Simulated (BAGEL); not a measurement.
# P3H3 (cyclo-(PH)3): CASCI(6 orbitals)/6-31G(d,p) (DKH2, density fitting with svp-jkfit, Cartesian functions, 4 roots)

What is the energy difference between two shapes of P3H3 (cyclo-(PH)3) at CASCI(6 orbitals)/6-31G** (DKH2, density fitting with svp-jkfit, Cartesian functions, 4 roots)? 

The calculation is run with BAGEL 1.2.2.

7 further runs of the same task are left out: 4 that didn't finish, 3 set aside as unsound or not needed.

### 1 The molecule

P3H3: 6 atoms, total charge 0, spin state singlet. The coordinates come from a GFN2-xTB relaxation.

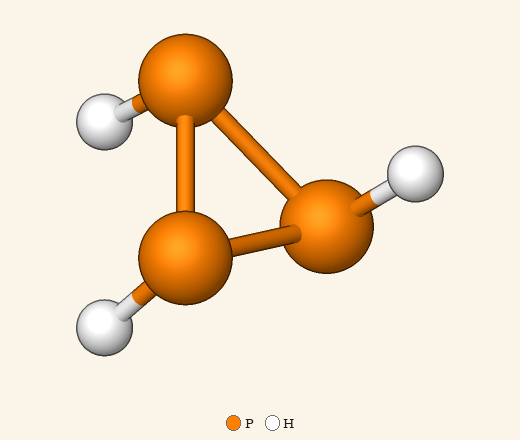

Viewed from a chosen angle; phosphorus orange, hydrogen white.

### 2 The energy at CASCI(6 orbitals)/6-31G(d,p) (DKH2, density fitting with svp-jkfit, Cartesian functions, 4 roots)

File casci.json:

```json
{ "bagel": [

{
  "title": "molecule",
  "basis": "6-31gss.json",
  "df_basis": "svp-jkfit",
  "angstrom": true,
  "cartesian": true,
  "dkh": true,
  "geometry": [
    { "atom": "P", "xyz": [    1.079820,   -0.436260,    0.558450 ] },
    { "atom": "P", "xyz": [   -0.155940,    1.281560,   -0.039180 ] },
    { "atom": "P", "xyz": [   -0.438170,   -0.654020,   -0.974030 ] },
    { "atom": "H", "xyz": [    0.251790,   -0.903660,    1.587250 ] },
    { "atom": "H", "xyz": [   -1.185550,    1.094390,    0.892150 ] },
    { "atom": "H", "xyz": [    0.448060,   -0.382020,   -2.024650 ] }
  ]
},
{
  "title": "hf",
  "charge": 0
},
{
  "title": "fci",
  "nstate": 4,
  "charge": 0,
  "ncore": 21,
  "norb": 6
}

]}
```

The basis set 6-31G** is read from a file made from the Basis Set Exchange's data (not shown).

Run with:

```bash
$ BAGEL_NUM_THREADS=1 BAGEL casci.json > casci.out
```

Standard output:

```text
* using 1 threads per process

  ===============================================================
  ===============================================================

  Cartesian basis functions are used
  *** Geometry ***

  { "atom" : "P", "xyz" : [      2.040564,     -0.824412,      1.055318 ] },
  { "atom" : "P", "xyz" : [     -0.294684,      2.421797,     -0.074039 ] },
  { "atom" : "P", "xyz" : [     -0.828021,     -1.235919,     -1.840650 ] },
  { "atom" : "H", "xyz" : [      0.475814,     -1.707670,      2.999468 ] },
  { "atom" : "H", "xyz" : [     -2.240365,      2.068097,      1.685919 ] },
  { "atom" : "H", "xyz" : [      0.846711,     -0.721913,     -3.826034 ] },

  Number of auxiliary basis functions:      525

  Since a DF basis is specified, we compute 2- and 3-index integrals:
    o Being stored without compression. Storage requirement is 0.022 GB

  Number of basis functions:       72
  Number of electrons      :       48

    * METHOD: MOLECULE                             0.20

  *** RHF ***

  === Nuclear Repulsion ===
   199.1717415532

      * DIIS with orbital gradients will be used.

  === RHF iteration (6-31gss.json) ===
      0       -999.79662252          0.08947006           0.07
      1      -1016.13990046          0.09555966           0.07
      2      -1025.61212830          0.02471162           0.07
      3      -1025.99424303          0.00788610           0.07
      4      -1026.04460604          0.00094518           0.07
      5      -1026.04556673          0.00042548           0.07
      6      -1026.04579040          0.00012290           0.07
      7      -1026.04581895          0.00002408           0.07
      8      -1026.04581979          0.00000707           0.07
      9      -1026.04581989          0.00000218           0.07
     10      -1026.04581990          0.00000049           0.07
     11      -1026.04581990          0.00000017           0.07
     12      -1026.04581990          0.00000006           0.07
     13      -1026.04581990          0.00000002           0.07
     14      -1026.04581990          0.00000001           0.07
    * SCF iteration converged.

    * Permanent dipole moment:
           (    0.215688,     0.090969,    -0.184367) a.u.

    * METHOD: HF                                   1.11

  ---------------------------
        FCI calculation
  ---------------------------

  Performs exactly the same way as Knowles & Handy 1984 CPL

  o alpha-beta strings
      length:            40
  o size of the space
      determinant space:  400
      spin-adapted space: 175

  o single displacement lists (alpha)
      length:           240
  o single displacement lists (beta)
      length:           240
 Constructing space of all determinants that can formed by removing 1 electron from 3 alpha and 3 beta electrons.

 Space is made up of 4 determinants.
  o forming links

     guess   0:   closed 111...               open ......
     guess   1:   closed 11....               open ..11..
     guess   2:   closed 11....               open ..1.1.
     guess   3:   closed 1.1...               open .1.1..

  === FCI iteration ===

      0  0     -1026.04581990     5.16e-03      0.00
      0  1     -1025.78260691     4.71e-03      0.00
      0  2     -1025.77041356     4.85e-03      0.00
      0  3     -1025.73923369     5.20e-03      0.00

      1  0     -1026.06271556     1.02e-03      0.00
      1  1     -1025.80043384     2.09e-03      0.00
      1  2     -1025.80008889     1.18e-03      0.00
      1  3     -1025.77892119     2.68e-03      0.00

      2  0     -1026.06330357     2.25e-04      0.00
      2  1     -1025.80797987     1.31e-03      0.00
      2  2     -1025.80185951     7.83e-04      0.00
      2  3     -1025.79415388     2.04e-03      0.00

      3  0     -1026.06332548     3.98e-05      0.00
      3  1     -1025.80922615     3.66e-04      0.00
      3  2     -1025.80417338     1.16e-03      0.00
      3  3     -1025.79801315     7.95e-04      0.00

      4  0     -1026.06332619     7.32e-06      0.00
      4  1     -1025.80937880     2.02e-04      0.00
      4  2     -1025.80570091     5.33e-04      0.00
      4  3     -1025.79855825     2.91e-04      0.00

      5  0     -1026.06332621     9.71e-07      0.00
      5  1     -1025.80946427     1.54e-04      0.00
      5  2     -1025.80592080     1.50e-04      0.00
      5  3     -1025.79863248     1.20e-04      0.00

      6  0     -1026.06332622     1.36e-07      0.00
      6  1     -1025.80948459     4.94e-05      0.00
      6  2     -1025.80593647     3.47e-05      0.00
      6  3     -1025.79865030     5.55e-05      0.00

      7  0     -1026.06332622     1.84e-08      0.00
      7  1     -1025.80948627     1.52e-05      0.00
      7  2     -1025.80593717     7.20e-06      0.00
      7  3     -1025.79865247     1.26e-05      0.00

      8  0     -1026.06332622     2.55e-09      0.00
      8  1     -1025.80948643     4.60e-06      0.00
      8  2     -1025.80593720     1.63e-06      0.00
      8  3     -1025.79865259     3.50e-06      0.00

      9  0     -1026.06332622     4.06e-10      0.00
      9  1     -1025.80948644     1.25e-06      0.00
      9  2     -1025.80593720     3.60e-07      0.00
      9  3     -1025.79865260     8.11e-07      0.00

     10  0 *   -1026.06332622     5.66e-11      0.00
     10  1     -1025.80948644     1.14e-06      0.00
     10  2     -1025.80593720     1.69e-07      0.00
     10  3     -1025.79865260     9.90e-07      0.00

     11  0 *   -1026.06332622     4.92e-11      0.00
     11  1     -1025.80948645     6.37e-07      0.00
     11  2     -1025.80593720     1.25e-07      0.00
     11  3     -1025.79865265     1.67e-05      0.00

     12  0 *   -1026.06332622     4.40e-11      0.00
     12  1     -1025.80948645     1.24e-07      0.00
     12  2     -1025.80593720     2.55e-08      0.00
     12  3     -1025.79946366     2.23e-04      0.00

     13  0 *   -1026.06332622     4.33e-11      0.00
     13  1     -1025.80948645     2.16e-08      0.00
     13  2     -1025.80593720     4.32e-09      0.00
     13  3     -1025.79949532     3.69e-05      0.00

     14  0 *   -1026.06332622     4.16e-11      0.00
     14  1     -1025.80948645     3.62e-09      0.00
     14  2     -1025.80593720     7.31e-10      0.00
     14  3     -1025.79949620     6.19e-06      0.00

     15  0 *   -1026.06332622     3.83e-11      0.00
     15  1     -1025.80948645     5.70e-10      0.00
     15  2     -1025.80593720     1.17e-10      0.00
     15  3     -1025.79949623     9.85e-07      0.00

     16  0 *   -1026.06332622     3.81e-11      0.00
     16  1 *   -1025.80948645     8.02e-11      0.00
     16  2 *   -1025.80593720     1.68e-11      0.00
     16  3     -1025.79949623     1.44e-07      0.00

     17  0 *   -1026.06332622     3.81e-11      0.00
     17  1 *   -1025.80948645     1.86e-11      0.00
     17  2 *   -1025.80593720     3.98e-12      0.00
     17  3     -1025.79949623     1.87e-08      0.00

     18  0 *   -1026.06332622     3.80e-11      0.00
     18  1 *   -1025.80948645     1.30e-11      0.00
     18  2 *   -1025.80593720     2.40e-12      0.00
     18  3     -1025.79949623     2.75e-09      0.00

     19  0 *   -1026.06332622     3.80e-11      0.00
     19  1 *   -1025.80948645     1.28e-11      0.00
     19  2 *   -1025.80593720     2.38e-12      0.00
     19  3     -1025.79949623     3.87e-10      0.00

     20  0 *   -1026.06332622     3.72e-11      0.00
     20  1 *   -1025.80948645     1.25e-11      0.00
     20  2 *   -1025.80593720     2.38e-12      0.00
     20  3 *   -1025.79949623     5.06e-11      0.00

     * ci vector, state   0, <S^2> = -0.0000
       222...    -0.9852506135
       2.22..     0.0661442710
       22.2..     0.0595827578

     * ci vector, state   1, <S^2> = 0.0000
       22ab..    -0.5725082955
       22ba..    -0.5725082955
       2b2.a.    -0.3084943662
       2a2.b.    -0.3084943662
       22a..b    -0.2325786413
       22b..a    -0.2325786413
       b22.a.     0.0702285124
       a22.b.     0.0702285124
       2.22..    -0.0622099790
       .222..     0.0551357595

     * ci vector, state   2, <S^2> = -0.0000
       22a.b.     0.4994378647
       22b.a.     0.4994378647
       2a2..b     0.3983186024
       2b2..a     0.3983186024
       a22b..     0.2903356305
       b22a..     0.2903356305

     * ci vector, state   3, <S^2> = 0.0000
       22a..b     0.5573875297
       22b..a     0.5573875294
       2b2.a.    -0.4036256073
       2a2.b.    -0.4036256073
       22.2..    -0.0611054563
       22.b.a     0.0531757523
       22.a.b     0.0531757523
       222...    -0.0502482909

    * METHOD: FCI                                  0.09

  ===============================================================
```

It took 1.6 s on 1 thread of Arm Neoverse V2, shared host; peak memory 0.095 GiB.

The roots found:

| excited state | energy (eV) |
| --- | --- |
| 1 | 6.907 |
| 2 | 7.004 |
| 3 | 7.179 |

### 3 The distorted shape

File casci.json:

```json
{ "bagel" : [

{
  "title" : "molecule",
  "basis" : "6-31gss.json",
  "df_basis" : "svp-jkfit",
  "angstrom" : true,
  "cartesian" : true,
  "dkh" : true,
  "geometry" : [
    { "atom" : "P", "xyz" : [       1.065956,      -0.458846,       0.575572 ] },
    { "atom" : "P", "xyz" : [      -0.162993,       1.278767,      -0.036696 ] },
    { "atom" : "P", "xyz" : [      -0.443568,      -0.612220,      -0.928262 ] },
    { "atom" : "H", "xyz" : [       0.212059,      -0.919871,       1.558616 ] },
    { "atom" : "H", "xyz" : [      -1.163052,       1.109559,       0.930898 ] },
    { "atom" : "H", "xyz" : [       0.412462,      -0.389380,      -2.029946 ] }
  ]
},

{ "title" : "hf" },

{ "title" : "fci", "nstate" : 4, "ncore" : 21, "norb" : 6 }

]}
```

The basis set 6-31G** is read from a file made from the Basis Set Exchange's data (not shown).

Run with:

```bash
$ BAGEL_NUM_THREADS=1 BAGEL casci.json > casci.out
```

Standard output:

```text
* using 1 threads per process

  ===============================================================
  ===============================================================

  Cartesian basis functions are used
  *** Geometry ***

  { "atom" : "P", "xyz" : [      2.014365,     -0.867093,      1.087673 ] },
  { "atom" : "P", "xyz" : [     -0.308012,      2.416519,     -0.069345 ] },
  { "atom" : "P", "xyz" : [     -0.838222,     -1.156928,     -1.754161 ] },
  { "atom" : "H", "xyz" : [      0.400733,     -1.738304,      2.945357 ] },
  { "atom" : "H", "xyz" : [     -2.197850,      2.096763,      1.759142 ] },
  { "atom" : "H", "xyz" : [      0.779440,     -0.735822,     -3.836042 ] },

  Number of auxiliary basis functions:      525

  Since a DF basis is specified, we compute 2- and 3-index integrals:
    o Being stored without compression. Storage requirement is 0.022 GB

  Number of basis functions:       72
  Number of electrons      :       48

    * METHOD: MOLECULE                             0.21

  *** RHF ***

  === Nuclear Repulsion ===
   201.2657937397

      * DIIS with orbital gradients will be used.

  === RHF iteration (6-31gss.json) ===
      0       -999.21175292          0.09022745           0.07
      1      -1015.89752640          0.09479497           0.06
      2      -1025.54033127          0.02595216           0.06
      3      -1025.96232979          0.01013906           0.07
      4      -1026.03341372          0.00310100           0.07
      5      -1026.04203561          0.00051206           0.06
      6      -1026.04238180          0.00018203           0.06
      7      -1026.04244813          0.00003773           0.07
      8      -1026.04245064          0.00001124           0.06
      9      -1026.04245084          0.00000414           0.06
     10      -1026.04245086          0.00000149           0.07
     11      -1026.04245087          0.00000045           0.07
     12      -1026.04245087          0.00000013           0.07
     13      -1026.04245087          0.00000004           0.07
     14      -1026.04245087          0.00000001           0.06
     15      -1026.04245086          0.00000001           0.06
    * SCF iteration converged.

    * Permanent dipole moment:
           (    0.223533,     0.084734,    -0.165099) a.u.

    * METHOD: HF                                   1.14

  ---------------------------
        FCI calculation
  ---------------------------

  Performs exactly the same way as Knowles & Handy 1984 CPL

  o alpha-beta strings
      length:            40
  o size of the space
      determinant space:  400
      spin-adapted space: 175

  o single displacement lists (alpha)
      length:           240
  o single displacement lists (beta)
      length:           240
 Constructing space of all determinants that can formed by removing 1 electron from 3 alpha and 3 beta electrons.

 Space is made up of 4 determinants.
  o forming links

     guess   0:   closed 111...               open ......
     guess   1:   closed 11....               open ..11..
     guess   2:   closed 1.1...               open .1.1..
     guess   3:   closed 1.1...               open .1..1.

  === FCI iteration ===

      0  0     -1026.04245087     4.89e-03      0.00
      0  1     -1025.79200730     3.64e-03      0.00
      0  2     -1025.76485159     4.69e-03      0.00
      0  3     -1025.74167444     4.78e-03      0.00

      1  0     -1026.05760758     9.48e-04      0.00
      1  1     -1025.80329020     1.01e-03      0.00
      1  2     -1025.79141416     1.86e-03      0.00
      1  3     -1025.77676916     2.74e-03      0.00

      2  0     -1026.05809018     2.06e-04      0.00
      2  1     -1025.80452827     5.33e-04      0.00
      2  2     -1025.79749264     1.31e-03      0.00
      2  3     -1025.79220849     1.74e-03      0.00

      3  0     -1026.05810882     3.37e-05      0.00
      3  1     -1025.80479661     1.85e-04      0.00
      3  2     -1025.79927114     5.55e-04      0.00
      3  3     -1025.79433921     4.12e-04      0.00

      4  0     -1026.05810936     5.76e-06      0.00
      4  1     -1025.80484839     1.23e-04      0.00
      4  2     -1025.79978991     4.07e-04      0.00
      4  3     -1025.79469426     3.99e-04      0.00

      5  0     -1026.05810938     7.46e-07      0.00
      5  1     -1025.80486839     7.03e-05      0.00
      5  2     -1025.79999468     2.11e-04      0.00
      5  3     -1025.79503989     3.34e-04      0.00

      6  0     -1026.05810938     1.11e-07      0.00
      6  1     -1025.80487365     2.72e-05      0.00
      6  2     -1025.80003890     8.12e-05      0.00
      6  3     -1025.79518808     1.92e-04      0.00

      7  0     -1026.05810938     1.53e-08      0.00
      7  1     -1025.80487458     1.53e-05      0.00
      7  2     -1025.80004561     3.87e-05      0.00
      7  3     -1025.79525234     1.61e-04      0.00

      8  0     -1026.05810938     1.95e-09      0.00
      8  1     -1025.80487491     7.82e-06      0.00
      8  2     -1025.80004781     2.14e-05      0.00
      8  3     -1025.79530674     1.21e-04      0.00

      9  0     -1026.05810938     2.20e-10      0.00
      9  1     -1025.80487495     1.95e-06      0.00
      9  2     -1025.80004816     5.51e-06      0.00
      9  3     -1025.79531850     3.34e-05      0.00

     10  0 *   -1026.05810938     2.35e-11      0.00
     10  1     -1025.80487495     3.56e-07      0.00
     10  2     -1025.80004818     1.01e-06      0.00
     10  3     -1025.79531930     6.09e-06      0.00

     11  0 *   -1026.05810938     2.22e-11      0.00
     11  1     -1025.80487495     6.61e-08      0.00
     11  2     -1025.80004818     1.88e-07      0.00
     11  3     -1025.79531933     1.18e-06      0.00

     12  0 *   -1026.05810938     2.21e-11      0.00
     12  1     -1025.80487495     1.12e-08      0.00
     12  2     -1025.80004818     3.23e-08      0.00
     12  3     -1025.79531933     2.10e-07      0.00

     13  0 *   -1026.05810938     2.20e-11      0.00
     13  1     -1025.80487495     1.80e-09      0.00
     13  2     -1025.80004818     5.27e-09      0.00
     13  3     -1025.79531933     3.48e-08      0.00

     14  0 *   -1026.05810938     2.19e-11      0.00
     14  1     -1025.80487495     2.98e-10      0.00
     14  2     -1025.80004818     8.87e-10      0.00
     14  3     -1025.79531933     6.11e-09      0.00

     15  0 *   -1026.05810938     2.17e-11      0.00
     15  1 *   -1025.80487495     4.81e-11      0.00
     15  2     -1025.80004818     1.44e-10      0.00
     15  3     -1025.79531933     1.01e-09      0.00

     16  0 *   -1026.05810938     2.16e-11      0.00
     16  1 *   -1025.80487495     7.78e-12      0.00
     16  2 *   -1025.80004818     2.29e-11      0.00
     16  3     -1025.79531933     1.66e-10      0.00

     17  0 *   -1026.05810938     2.16e-11      0.00
     17  1 *   -1025.80487495     2.14e-12      0.00
     17  2 *   -1025.80004818     4.60e-12      0.00
     17  3 *   -1025.79531933     2.79e-11      0.00

     * ci vector, state   0, <S^2> = -0.0000
       222...     0.9868737397
       2.22..    -0.0560360485
       .222..    -0.0532232559

     * ci vector, state   1, <S^2> = 0.0000
       22ab..     0.6037575203
       22ba..     0.6037575203
       2a2.b.    -0.2091453099
       2b2.a.    -0.2091453099
       2a2b..    -0.2054910343
       2b2a..    -0.2054910343
       22b..a     0.1475906514
       22a..b     0.1475906514
       .222..    -0.0830243964
       2b2..a     0.0805517670
       2a2..b     0.0805517670
       22b.a.     0.0584872426
       22a.b.     0.0584872426
       b22a..     0.0576260997
       a22b..     0.0576260997

     * ci vector, state   2, <S^2> = -0.0000
       2b2.a.     0.5026119665
       2a2.b.     0.5026119665
       22b..a     0.3696959982
       22a..b     0.3696959982
       b22a..    -0.2163204041
       a22b..    -0.2163204041
       22b.a.     0.1345264554
       22a.b.     0.1345264554
       2b2a..     0.1227980140
       2a2b..     0.1227980140
       22ab..     0.1218450788
       22ba..     0.1218450788
       2b2..a     0.0669482788
       2a2..b     0.0669482788

     * ci vector, state   3, <S^2> = 0.0000
       2b2a..     0.4780675125
       2a2b..     0.4780675125
       22a.b.    -0.3620971445
       22b.a.    -0.3620971445
       a22b..     0.2746058584
       b22a..     0.2746058584
       22ba..     0.1489089689
       22ab..     0.1489089689
       a22.b.     0.0980996006
       b22.a.     0.0980996006
       2baa.b     0.0608882755
       2abb.a     0.0608882755
       2.2ab.    -0.0582112147
       2.2ba.    -0.0582112147
       22a..b     0.0526757437
       22b..a     0.0526757437
       2b2..a     0.0515688893
       2a2..b     0.0515688893

    * METHOD: FCI                                  0.08

  ===============================================================
```

It took 1.6 s on 1 thread of Arm Neoverse V2, shared host; peak memory 0.095 GiB.

The roots found:

| excited state | energy (eV) |
| --- | --- |
| 1 | 6.891 |
| 2 | 7.022 |
| 3 | 7.151 |

### 4 Summary of results

At CASCI(6 orbitals)/6-31G** (DKH2, density fitting with svp-jkfit, Cartesian functions, 4 roots), 21 inactive orbitals:

| quantity | value |
| --- | --- |
| first shape: energy of the lowest of 4 roots | -1026.06333 Eh |
| first shape: lowest excitation energy | 6.91 eV |
| distorted shape: energy of the lowest of 4 roots | -1026.05811 Eh |
| distorted shape: lowest excitation energy | 6.89 eV |
| energy change with the atoms displaced | 0.142 eV |

In words: With the atoms displaced the energy rises by 0.14 eV (3.3 kcal/mol). The first shape isn't relaxed at this level, so the change isn't measured from a minimum. The basis has no diffuse functions, so Rydberg states are missing or pushed up, and the true lowest state may lie lower.
